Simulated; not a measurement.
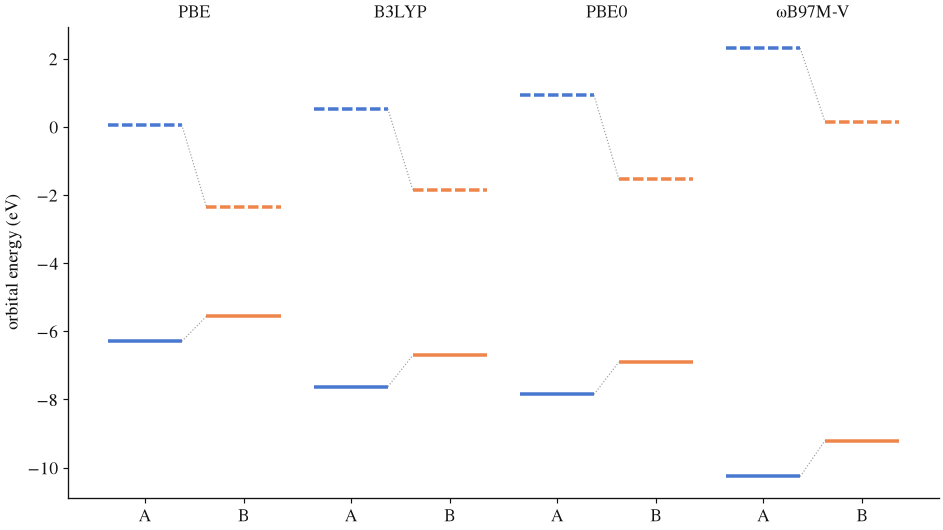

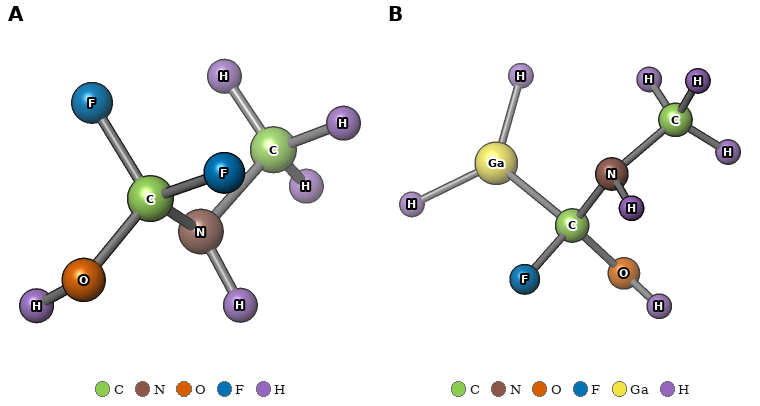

One change: A, C₂H₅F₂NO (SMILES CNC(O)(F)F), becomes B, C₂H₇FGaNO (SMILES CN[C@@](O)(F)[GaH2]). F on C is replaced by GaH₂. HOMO (solid) and LUMO (dashed) computed in def2-TZVPP at PBE0-D4/def2-TZVP geometries, both minima by their frequencies, gas phase. Empty levels above zero depend strongly on the basis.

What does the change do to HOMO and LUMO?

PBE: the HOMO rises by 0.74 eV, the LUMO falls by 2.42 eV, and the separation goes from 6.36 to 3.20 eV. B3LYP: the HOMO rises by 0.92 eV, the LUMO falls by 2.37 eV, and the separation goes from 8.15 to 4.87 eV. PBE0: the HOMO rises by 0.95 eV, the LUMO falls by 2.46 eV, and the separation goes from 8.77 to 5.37 eV. ωB97M-V: the HOMO rises by 1.05 eV, the LUMO falls by 2.16 eV, and the separation goes from 12.57 to 9.35 eV.

Do the functionals agree on the effect?

They agree on the direction for both levels; the HOMO shift lies between 0.74 and 1.05 eV and the LUMO shift between −2.46 and −2.16 eV, while the separations themselves differ by up to 6.2 eV between functionals.

Caveats: one conformer of each flexible molecule.
